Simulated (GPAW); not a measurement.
**1T-HfSSe monolayer: work function by functional and basis**

Aim: the work function of both faces of 1T-HfSSe monolayer, and its spread over functionals and bases. Where a layer proves gapped, the work function hangs on where the smearing puts the Fermi level, and the band edges take its place.

Method: GPAW, PAW setups; layer in a repeated cell with vacuum, relaxation of atoms and in-plane cell, in the first sound run; inputs show where later runs differ, in GPAW 26.7.0.

## Step 1: The starting structure

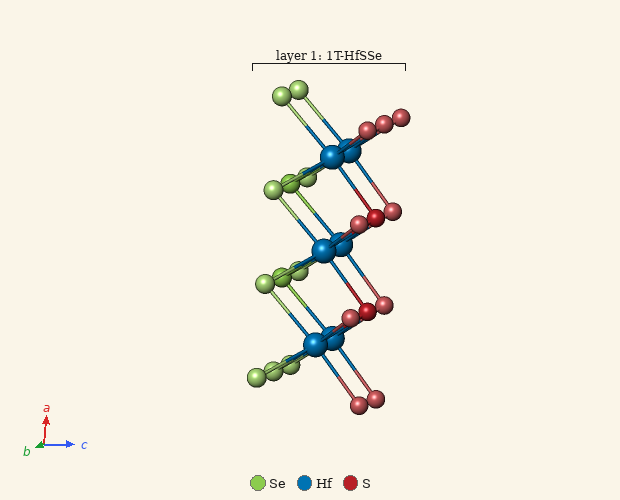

The cell as given, from the side, with the c axis across the page (selenium green, hafnium blue, sulfur red). 2×1×1 cells are drawn. Some periodic images of atoms are drawn too.

The cell holds 3 atoms: 1 Se, 1 Hf and 1 S. Cell: a = 3.700 Å, b = 3.700 Å, c = 17.362 Å, α = 90.0°, β = 90.0°, γ = 120.0°. Vacuum lies along c.

## Step 2: Relaxing the atoms

Forces are removed first; all later runs use this geometry.

Input file run.py:

```python
import json
import numpy as np
from ase import Atoms
from ase.filters import FrechetCellFilter
from ase.optimize import BFGS
from gpaw import GPAW, PW

slab = Atoms(
    ['Se', 'Hf', 'S'],
    positions=[
        [1.85000, 1.06810, 7.00000],
        [0.00000, 0.00000, 8.80241],
        [-0.00000, 2.13620, 10.36212]],
    cell=[[3.7, 0.0, 0.0], [-1.85, 3.20429, 0.0], [0.0, 0.0, 17.3621]],
    pbc=[True, True, True])

slab.calc = GPAW(mode=PW(600), xc='PBE', kpts={'size': (9, 9, 1), 'gamma': True},
                 occupations={'name': 'fermi-dirac', 'width': 0.05}, nbands='160%',
                 convergence={'density': 1e-05}, maxiter=200,
                 symmetry={'tolerance': 1e-3}, txt='slab.txt')
result = {}
# The in-plane cell is free; stress needs a cell that repeats along all three vectors
path = []
opt = BFGS(FrechetCellFilter(slab, mask=[1, 1, 0, 0, 0, 1]), maxstep=0.2)
opt.attach(lambda: path.append((slab.get_potential_energy(), slab.positions.tolist(), slab.get_forces().tolist())))
result['relaxed'] = bool(opt.run(fmax=0.02, steps=45))
result['path'] = path
result['cell'] = slab.cell.tolist()
print('in-plane lattice', slab.cell.cellpar().round(4)[[0, 1, 5]])
energy = slab.get_potential_energy()
fermi = slab.calc.get_fermi_level()
v = slab.calc.get_electrostatic_potential().mean((0, 1)) - fermi
n = slab.calc.get_pseudo_density().mean((0, 1))
L = slab.cell[2, 2]
z = np.arange(len(v)) * L / len(v)
low, high = slab.positions[:, 2].min(), slab.positions[:, 2].max()
below, above = np.interp([low - 4.8, high + 4.8], z, v)
slopes = [np.interp(x, z, np.gradient(v, z)) for x in (low - 4.8, high + 4.8)]
eps = np.array([[slab.calc.get_eigenvalues(k, s) for k in range(len(slab.calc.get_ibz_k_points()))]
                for s in range(slab.calc.get_number_of_spins())]) - fermi
top, bottom = eps[eps < 0].max(), eps[eps > 0].min()
dipole = slab.get_dipole_moment()[2]
print(f'energy {energy:.4f} eV, Fermi level {fermi:.4f} eV, dipole {dipole:.5f} e A')
print(f'potential 4.8 A off the faces, from the Fermi level: lower {below:.4f} eV, upper {above:.4f} eV')
print(f'slope of the potential there: lower {slopes[0]:.5f}, upper {slopes[1]:.5f} eV/A')
print(f'nearest levels on the mesh: {top:.4f} and {bottom:.4f} eV')
print('magnetic moment', round(slab.get_magnetic_moment(), 3))
result.update(energy=energy, fermi=fermi, dipole=dipole, below=below, above=above, slopes=slopes, edges=[top, bottom],
              z=z.tolist(), v=v.tolist(), n=n.tolist(), positions=slab.positions.tolist(),
              forces=slab.get_forces(apply_constraint=False).tolist(), moments=slab.get_magnetic_moments().tolist())
json.dump(result, open('result.json', 'w'))
```

Started as:

```sh
$ OMP_NUM_THREADS=1 OPENBLAS_NUM_THREADS=1 python run.py
```

Output:

```text
Step          Energy          fmax
BFGS:    0      -19.195697        1.730759
BFGS:    1      -19.283826        1.461026
BFGS:    2      -19.453245        0.547740
BFGS:    3      -19.462791        0.317845
BFGS:    4      -19.467849        0.243969
BFGS:    5      -19.484494        0.146170
BFGS:    6      -19.486314        0.055563
BFGS:    7      -19.486510        0.009099
in-plane lattice [  3.7125   3.7125 120.    ]
energy -19.4865 eV, Fermi level -1.4563 eV, dipole 0.00186 e A
potential 4.8 A off the faces, from the Fermi level: lower 5.4185 eV, upper 5.4108 eV
slope of the potential there: lower 0.00157, upper 0.00166 eV/A
nearest levels on the mesh: -0.4044 and 0.4619 eV
magnetic moment 0.0
```

The job ended after 3.7 min (1 thread of Arm Neoverse V2, shared host; peak memory 0.38 GiB).

Numbers from this step:

* dipole along the normal: 0.001862 e·Å
* levels nearest the Fermi level on the mesh: -0.4044, 0.4619 eV from the Fermi level

The electrostatic potential energy of an electron (without an applied field's), less the Fermi level, planar mean by z:

| z (Å) | electrostatic potential energy of an electron (without an applied field's), less the Fermi level, planar mean (eV) |
| --- | --- |
| 0 | 5.41 |
| 1 | 5.42 |
| 2 | 5.42 |
| 3 | 5.42 |
| 4 | 5.42 |
| 5 | 5.36 |
| 6 | 4.16 |
| 7 | -12.6 |
| 8 | -5.16 |
| 9 | -15.3 |
| 10 | -12.0 |
| 11 | 2.35 |
| 12 | 5.28 |
| 13 | 5.40 |
| 14 | 5.41 |
| 15 | 5.41 |
| 16 | 5.41 |
| 17 | 5.41 |

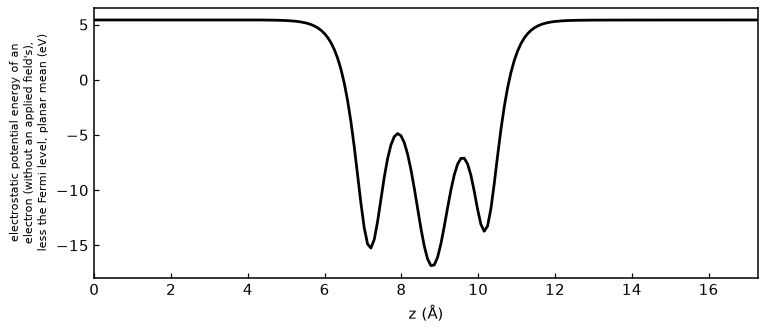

Electrostatic potential energy of an electron (without an applied field's), less the Fermi level, planar mean, plotted against z.

Pseudo valence density, planar mean against z:

| z (Å) | pseudo valence density, planar mean (e/Å³) |
| --- | --- |
| 3 | 7.8e-6 |
| 4 | 1.5e-4 |
| 5 | 0.00310 |
| 6 | 0.0653 |
| 7 | 0.246 |
| 8 | 0.354 |
| 9 | 0.782 |
| 10 | 0.371 |
| 11 | 0.152 |
| 12 | 0.00721 |
| 13 | 3.0e-4 |
| 14 | 1.4e-5 |

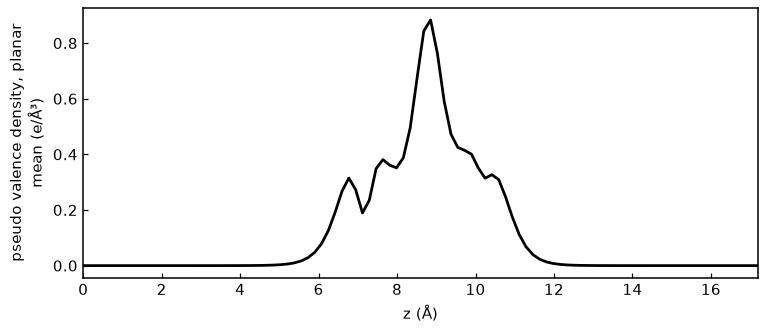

Pseudo valence density, planar mean, plotted against z.

The relaxation lowered the energy of the cell by 0.291 eV (energies extrapolated to zero smearing; the optimiser's log prints free energies). The largest force left on a free atom is 0.0091 eV/Å.

## Step 3: Plane waves, PBE

With the geometry fixed, the planar mean of the potential gives the vacuum level on each side.

This step: GPAW, PAW setups; slab in vacuum (GPAW 26.7.0).

The cell differs from the one that the last finished run ended in (c 17.362 → 17.020 Å).

Changes to run.py since step 2:

```diff
@@ -3,4 +3,2 @@
 from ase import Atoms
-from ase.filters import FrechetCellFilter
-from ase.optimize import BFGS
 from gpaw import GPAW, PW
@@ -10,21 +8,14 @@
     positions=[
-        [1.85000, 1.06810, 7.00000],
-        [0.00000, 0.00000, 8.80241],
-        [-0.00000, 2.13620, 10.36212]],
-    cell=[[3.7, 0.0, 0.0], [-1.85, 3.20429, 0.0], [0.0, 0.0, 17.3621]],
-    pbc=[True, True, True])
+        [1.85624, 1.07170, 7.00000],
+        [-0.00000, -0.00000, 8.62772],
+        [0.00000, 2.14341, 10.01983]],
+    cell=[[3.71249, -0.0, 0.0], [-1.85624, 3.2151, 0.0], [0.0, 0.0, 17.0198]],
+    pbc=[True, True, False])
 
-slab.calc = GPAW(mode=PW(600), xc='PBE', kpts={'size': (9, 9, 1), 'gamma': True},
+slab.calc = GPAW(mode=PW(400), xc='PBE', kpts={'size': (9, 9, 1), 'gamma': True},
                  occupations={'name': 'fermi-dirac', 'width': 0.05}, nbands='160%',
                  convergence={'density': 1e-05}, maxiter=200,
+                 poissonsolver={'dipolelayer': 'xy'},
                  symmetry={'tolerance': 1e-3}, txt='slab.txt')
 result = {}
-# The in-plane cell is free; stress needs a cell that repeats along all three vectors
-path = []
-opt = BFGS(FrechetCellFilter(slab, mask=[1, 1, 0, 0, 0, 1]), maxstep=0.2)
-opt.attach(lambda: path.append((slab.get_potential_energy(), slab.positions.tolist(), slab.get_forces().tolist())))
-result['relaxed'] = bool(opt.run(fmax=0.02, steps=45))
-result['path'] = path
-result['cell'] = slab.cell.tolist()
-print('in-plane lattice', slab.cell.cellpar().round(4)[[0, 1, 5]])
 energy = slab.get_potential_energy()
```

Output:

```text
energy -19.4640 eV, Fermi level -1.3772 eV, dipole 0.00134 e A
potential 4.8 A off the faces, from the Fermi level: lower 5.4257 eV, upper 5.4053 eV
slope of the potential there: lower -0.00006, upper 0.00003 eV/A
nearest levels on the mesh: -0.4047 and 0.4622 eV
magnetic moment 0.0
```

It took 19 s on 1 thread; peak memory 0.19 GiB.

Numbers from this step:

```yaml
dipole_along_the_normal: 0.001341 e·Å
levels_nearest_the_fermi_level_on_the_mesh: -0.4047, 0.4622 eV from the Fermi level
upper_work_function: 5.405 eV
lower_work_function: 5.426 eV
upper_ionisation_energy: 5.810 eV
```

The electrostatic potential energy of an electron (without an applied field's), less the Fermi level, planar mean by z:

| z (Å) | electrostatic potential energy of an electron (without an applied field's), less the Fermi level, planar mean (eV) |
| --- | --- |
| 0 | 5.42 |
| 1 | 5.43 |
| 2 | 5.43 |
| 3 | 5.43 |
| 4 | 5.42 |
| 5 | 5.33 |
| 6 | 3.28 |
| 7 | -15.1 |
| 8 | -6.95 |
| 9 | -12.2 |
| 10 | -13.7 |
| 11 | 3.61 |
| 12 | 5.33 |
| 13 | 5.40 |
| 14 | 5.41 |
| 15 | 5.41 |
| 16 | 5.41 |

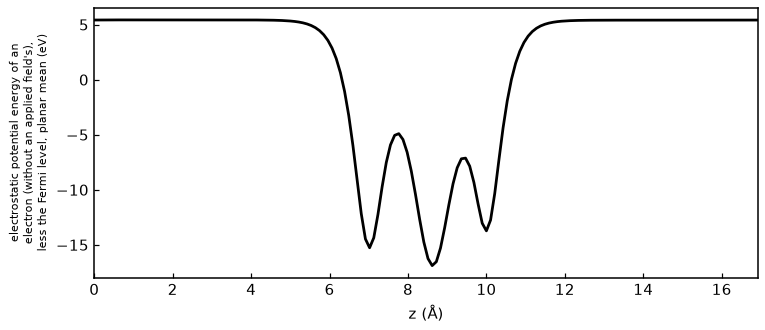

Electrostatic potential energy of an electron (without an applied field's), less the Fermi level, planar mean against z.

Pseudo valence density, planar mean against z:

| z (Å) | pseudo valence density, planar mean (e/Å³) |
| --- | --- |
| 3 | 1.1e-5 |
| 4 | 2.5e-4 |
| 5 | 0.00542 |
| 6 | 0.105 |
| 7 | 0.195 |
| 8 | 0.406 |
| 9 | 0.627 |
| 10 | 0.322 |
| 11 | 0.0976 |
| 12 | 0.00432 |
| 13 | 1.8e-4 |
| 14 | 7.4e-6 |

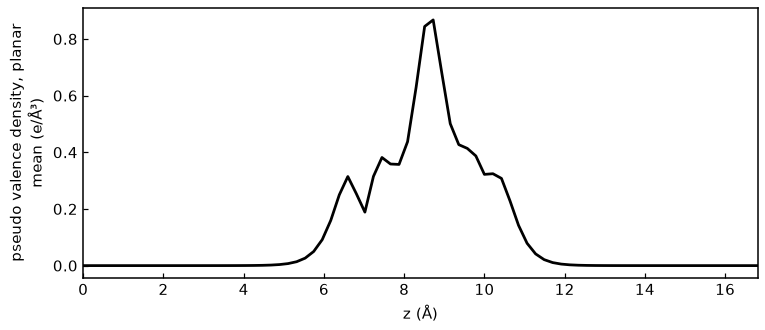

Pseudo valence density, planar mean, plotted against z.

The layer is gapped, so the Fermi level lies somewhere inside the gap, set by smearing and numerics, and these work functions are no property of the material; the band edges below the vacuum level are. The potential is flat to 6.2e-5 eV/Å where it is read, so the vacuum is wide enough.

## Step 4: Self-consistent run: xc = "RPBE"

The same geometry under RPBE, to see how far the functional moves the levels against the vacuum.

Changes to run.py since step 3:

```diff
@@ -14,3 +14,3 @@
 
-slab.calc = GPAW(mode=PW(400), xc='PBE', kpts={'size': (9, 9, 1), 'gamma': True},
+slab.calc = GPAW(mode=PW(400), xc='RPBE', kpts={'size': (9, 9, 1), 'gamma': True},
                  occupations={'name': 'fermi-dirac', 'width': 0.05}, nbands='160%',
```

Output:

```text
energy -18.5222 eV, Fermi level -1.2773 eV, dipole 0.00105 e A
potential 4.8 A off the faces, from the Fermi level: lower 5.3288 eV, upper 5.3128 eV
slope of the potential there: lower -0.00007, upper 0.00004 eV/A
nearest levels on the mesh: -0.4338 and 0.4912 eV
magnetic moment 0.0
```

Elapsed: 19 s, on 1 thread; peak memory 0.18 GiB.

This step gave:

| Item | Value |
| --- | --- |
| dipole along the normal | 0.001048 e·Å |
| levels nearest the Fermi level on the mesh | -0.4338, 0.4912 eV from the Fermi level |
| upper work function | 5.313 eV |
| lower work function | 5.329 eV |
| upper ionisation energy | 5.747 eV |

Table of electrostatic potential energy of an electron (without an applied field's), less the Fermi level, planar mean by z:

| z (Å) | electrostatic potential energy of an electron (without an applied field's), less the Fermi level, planar mean (eV) |
| --- | --- |
| 0 | 5.32 |
| 2 | 5.33 |
| 4 | 5.32 |
| 6 | 3.18 |
| 8 | -7.07 |
| 10 | -13.8 |
| 12 | 5.23 |
| 14 | 5.31 |
| 16 | 5.31 |

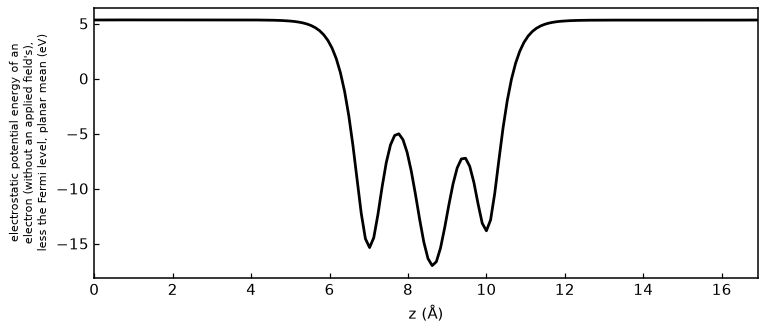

Electrostatic potential energy of an electron (without an applied field's), less the Fermi level, planar mean, plotted against z.

The pseudo valence density, planar mean by z:

| z (Å) | pseudo valence density, planar mean (e/Å³) |
| --- | --- |
| 3 | 1.2e-5 |
| 4 | 2.7e-4 |
| 5 | 0.00541 |
| 6 | 0.105 |
| 7 | 0.196 |
| 8 | 0.405 |
| 9 | 0.627 |
| 10 | 0.322 |
| 11 | 0.0977 |
| 12 | 0.00433 |
| 13 | 1.9e-4 |
| 14 | 8.2e-6 |

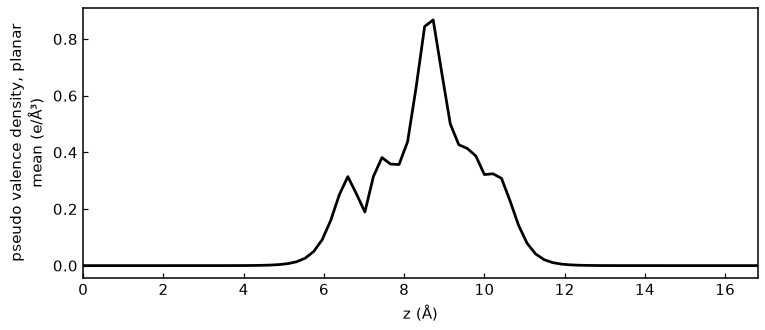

Pseudo valence density, planar mean against z.

Force by atom:

| atom | x (eV/Å) | y (eV/Å) | z (eV/Å) | size |
| --- | --- | --- | --- | --- |
| Se1 | 0.000 | 0.000 | -0.203 | 0.203 |
| Hf2 | 0.000 | 0.000 | -0.023 | 0.023 |
| S3 | 0.000 | 0.000 | 0.226 | 0.226 |

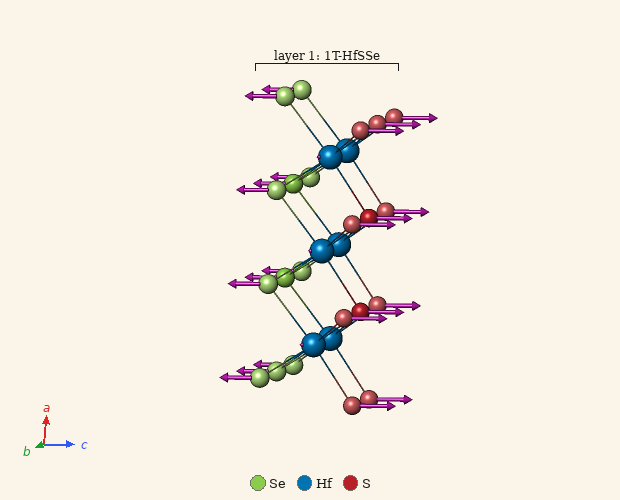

Force as arrows, the longest 0.226 eV/Å. 2×1×1 cells are drawn. Some periodic images of atoms are drawn too.

The highest filled level lies 0.434 eV under the Fermi level, so the ionisation energy from the upper face is 5.313 + 0.434 = 5.747 eV, against 5.810 eV in the base run.

## Step 5: OptPBE vdW: xc = "optPBE-vdW"

The same geometry under optPBE-vdW, to see how far the functional moves the levels against the vacuum (the van der Waals functionals take revPBE setups).

Changes to run.py since step 4:

```diff
@@ -14,3 +14,3 @@
 
-slab.calc = GPAW(mode=PW(400), xc='RPBE', kpts={'size': (9, 9, 1), 'gamma': True},
+slab.calc = GPAW(mode=PW(400), xc='optPBE-vdW', kpts={'size': (9, 9, 1), 'gamma': True},
                  occupations={'name': 'fermi-dirac', 'width': 0.05}, nbands='160%',
```

Output:

```text
energy -53.8104 eV, Fermi level -1.5118 eV, dipole 0.00159 e A
potential 4.8 A off the faces, from the Fermi level: lower 5.6214 eV, upper 5.5972 eV
slope of the potential there: lower -0.00009, upper 0.00005 eV/A
nearest levels on the mesh: -0.4277 and 0.4854 eV
magnetic moment 0.0
```

Wall time 26 s (1 thread); peak memory 0.32 GiB.

Numbers from this step:

```yaml
dipole_along_the_normal: 0.001589 e·Å
levels_nearest_the_fermi_level_on_the_mesh: -0.4277, 0.4854 eV from the Fermi level
upper_work_function: 5.597 eV
lower_work_function: 5.621 eV
upper_ionisation_energy: 6.025 eV
```

Table of electrostatic potential energy of an electron (without an applied field's), less the Fermi level, planar mean by z:

| z (Å) | electrostatic potential energy of an electron (without an applied field's), less the Fermi level, planar mean (eV) |
| --- | --- |
| 0 | 5.61 |
| 2 | 5.62 |
| 4 | 5.61 |
| 6 | 3.38 |
| 8 | -6.99 |
| 10 | -13.7 |
| 12 | 5.51 |
| 14 | 5.60 |
| 16 | 5.60 |

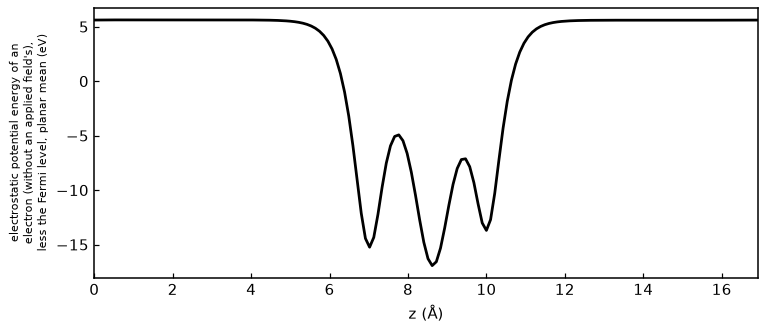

Electrostatic potential energy of an electron (without an applied field's), less the Fermi level, planar mean, plotted against z.

The highest filled level lies 0.428 eV under the Fermi level, so the ionisation energy from the upper face is 5.597 + 0.428 = 6.025 eV, against 5.810 eV in the base run.

## Step 6: Self-consistent run: xc = "vdW-DF2"

The same geometry under vdW-DF2, to see how far the functional moves the levels against the vacuum (the van der Waals functionals take revPBE setups).

Changes to run.py since step 5:

```diff
@@ -14,3 +14,3 @@
 
-slab.calc = GPAW(mode=PW(400), xc='optPBE-vdW', kpts={'size': (9, 9, 1), 'gamma': True},
+slab.calc = GPAW(mode=PW(400), xc='vdW-DF2', kpts={'size': (9, 9, 1), 'gamma': True},
                  occupations={'name': 'fermi-dirac', 'width': 0.05}, nbands='160%',
```

Output:

```text
energy -257.9553 eV, Fermi level -1.5650 eV, dipole 0.00106 e A
potential 4.8 A off the faces, from the Fermi level: lower 5.7367 eV, upper 5.7206 eV
slope of the potential there: lower -0.00027, upper 0.00013 eV/A
nearest levels on the mesh: -0.4458 and 0.5036 eV
magnetic moment 0.0
```

It took 26 s on 1 thread; peak memory 0.32 GiB.

This step gave:

```
dipole along the normal                    : 0.001060 e·Å
levels nearest the Fermi level on the mesh : -0.4458, 0.5036 eV from the Fermi level
upper work function                        : 5.721 eV
lower work function                        : 5.737 eV
upper ionisation energy                    : 6.166 eV
```

The electrostatic potential energy of an electron (without an applied field's), less the Fermi level, planar mean by z:

| z (Å) | electrostatic potential energy of an electron (without an applied field's), less the Fermi level, planar mean (eV) |
| --- | --- |
| 0 | 5.73 |
| 1 | 5.74 |
| 2 | 5.74 |
| 3 | 5.74 |
| 4 | 5.73 |
| 5 | 5.61 |
| 6 | 3.41 |
| 7 | -15.2 |
| 8 | -7.21 |
| 9 | -12.4 |
| 10 | -13.7 |
| 11 | 3.79 |
| 12 | 5.63 |
| 13 | 5.72 |
| 14 | 5.72 |
| 15 | 5.72 |
| 16 | 5.72 |

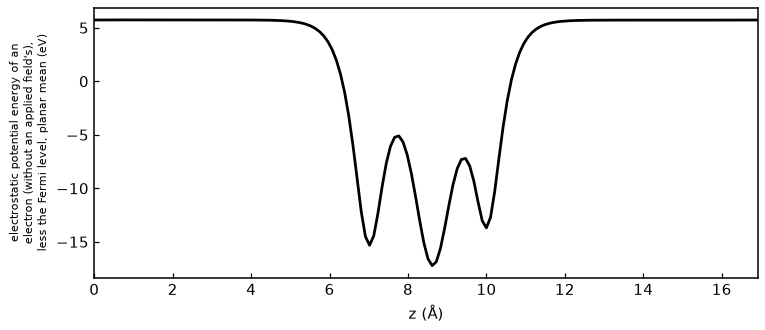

Electrostatic potential energy of an electron (without an applied field's), less the Fermi level, planar mean against z.

The highest filled level lies 0.446 eV under the Fermi level, so the ionisation energy from the upper face is 5.721 + 0.446 = 6.166 eV, against 5.810 eV in the base run.

## Step 7: Self-consistent run: xc = "revPBE"

The same geometry under revPBE, to see how far the functional moves the levels against the vacuum.

Changes to run.py since step 6:

```diff
@@ -14,3 +14,3 @@
 
-slab.calc = GPAW(mode=PW(400), xc='vdW-DF2', kpts={'size': (9, 9, 1), 'gamma': True},
+slab.calc = GPAW(mode=PW(400), xc='revPBE', kpts={'size': (9, 9, 1), 'gamma': True},
                  occupations={'name': 'fermi-dirac', 'width': 0.05}, nbands='160%',
```

Output:

```text
energy -18.6434 eV, Fermi level -1.2877 eV, dipole 0.00113 e A
potential 4.8 A off the faces, from the Fermi level: lower 5.3301 eV, upper 5.3129 eV
slope of the potential there: lower -0.00007, upper 0.00004 eV/A
nearest levels on the mesh: -0.4260 and 0.4833 eV
magnetic moment 0.0
```

Elapsed: 19 s, on 1 thread; peak memory 0.19 GiB.

This step gave:

```yaml
dipole_along_the_normal: 0.001128 e·Å
levels_nearest_the_fermi_level_on_the_mesh: -0.4260, 0.4833 eV from the Fermi level
upper_work_function: 5.313 eV
lower_work_function: 5.330 eV
upper_ionisation_energy: 5.739 eV
```

The highest filled level lies 0.426 eV under the Fermi level, so the ionisation energy from the upper face is 5.313 + 0.426 = 5.739 eV, against 5.810 eV in the base run.

(Part 1 of 2 ends here.)

[Logs are printed without paths, hosts, clocks, repeated set-up lines and the standing remarks that a program may print on its own settings, such as how far it seeks lower states.]

[Hosts, paths, dates, database ids (printed as entryN), source tags and the programs' standing remarks are cut or masked in the printed files.]
